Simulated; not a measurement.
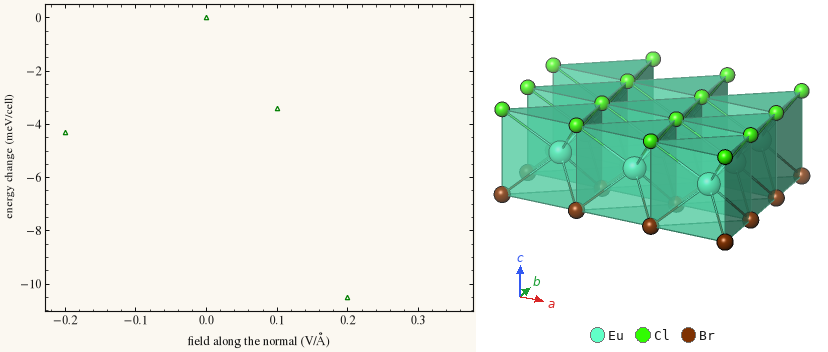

The figure shows the energy change against field along the normal for EuBrCl (a slab or sheet, periodic in two directions). The slab (repeated in the plane, vacuum cut away) is drawn beside the plot.

Structure:
```xyz
3
Lattice="4.1334 0.0000 0.0000 -2.0667 3.5796 0.0000 0.0000 0.0000 32.0000" Properties=species:S:1:pos:R:3 pbc="T T T"
Eu    0.0000    0.0000   16.0789
Cl    0.0000    2.3864   17.6969
Br    0.0000    2.3864   14.2242
```

Method: a free-standing sheet in an external electric field along +c, atoms held, the sheet is isolated along c, plane waves with PAW datasets, Γ-centred k mesh. Level: PBE with D3(BJ), collinear spin.

| setting | value |
| --- | --- |
| wave cutoff | 420 eV |
| k mesh | 9×9×1 |
| occupations | Gaussian |
| smearing width | 0.02 eV |
| cell kind | slab |
| boundary | isolated |

The point at field along the normal 0.35 V/Å is left out of the plot. What does the calculation give there?

```csv
field along the normal (V/Å),energy change (meV/cell)
0.35,-28.08
```

Note: f shell without a Hubbard U; no spin-orbit coupling, which matters for these elements; state may not be the lowest; xc potential rough in thin density.

Cost: 4 timed runs behind this (PBE+D3(BJ) single point; inputs of 3 atoms) took 50 to 62 s of wall time each, on 4 threads of Intel Xeon at 2.5 GHz (Skylake/Cascade Lake). Launch command: `dft run input.yaml --threads 4 --pin off --max-ram 10240MiB --backend cpu --events-out ev --progress --plain --runs-dir out`. The hosts were shared, and the program was a development build.
